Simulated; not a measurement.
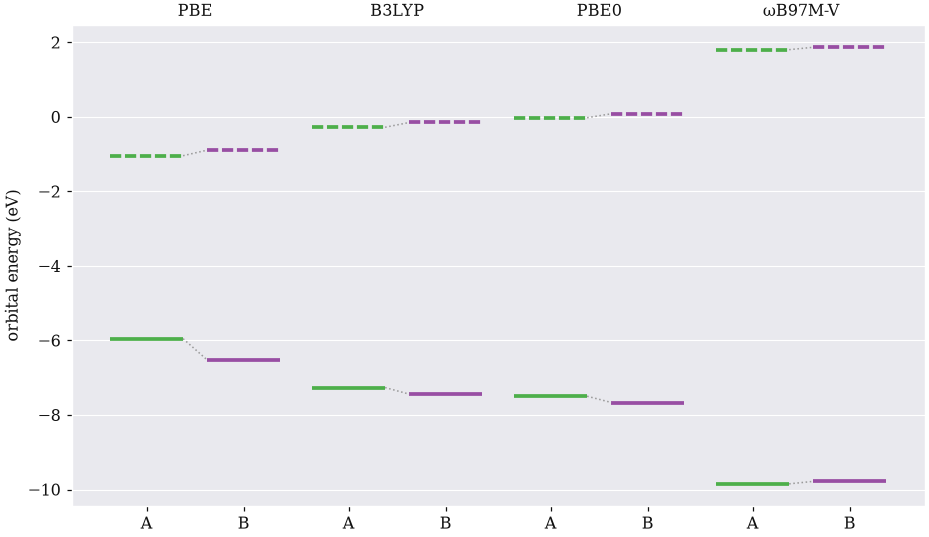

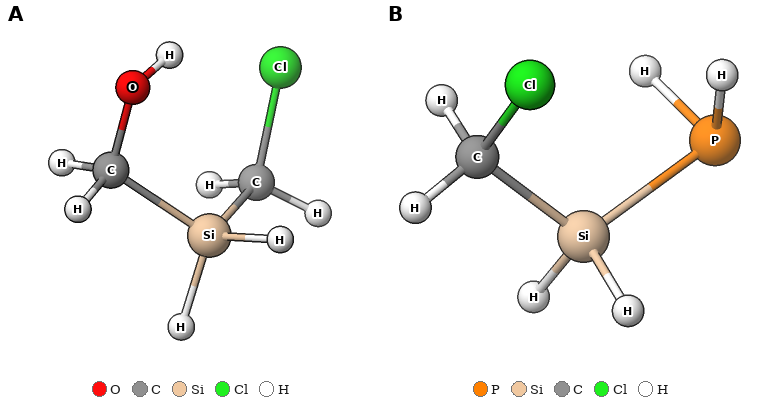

One change: A, C₂H₇ClOSi (SMILES OC[SiH2]CCl), becomes B, CH₆ClPSi (SMILES P[SiH2]CCl). CH₃O (bound through C) on Si is replaced by PH₂. HOMO (solid) and LUMO (dashed) computed in def2-TZVPP at PBE0-D4/def2-TZVP geometries, both minima by their frequencies, gas phase. Empty levels above zero depend strongly on the basis.

What does the change do to HOMO and LUMO?

PBE: the HOMO falls by 0.57 eV, the LUMO rises by 0.15 eV, and the separation goes from 4.91 to 5.63 eV. B3LYP: the HOMO falls by 0.18 eV, the LUMO rises by 0.13 eV, and the separation goes from 6.99 to 7.29 eV. PBE0: the HOMO falls by 0.17 eV, the LUMO rises by 0.11 eV, and the separation goes from 7.47 to 7.75 eV. ωB97M-V: the HOMO rises by 0.07 eV, the LUMO rises by 0.06 eV, and the separation goes from 11.65 to 11.65 eV.

Do the functionals agree on the effect?

Not on every direction; the HOMO shift lies between −0.57 and 0.07 eV and the LUMO shift between 0.06 and 0.15 eV, while the separations themselves differ by up to 6.7 eV between functionals.

Note: one conformer of each flexible molecule.
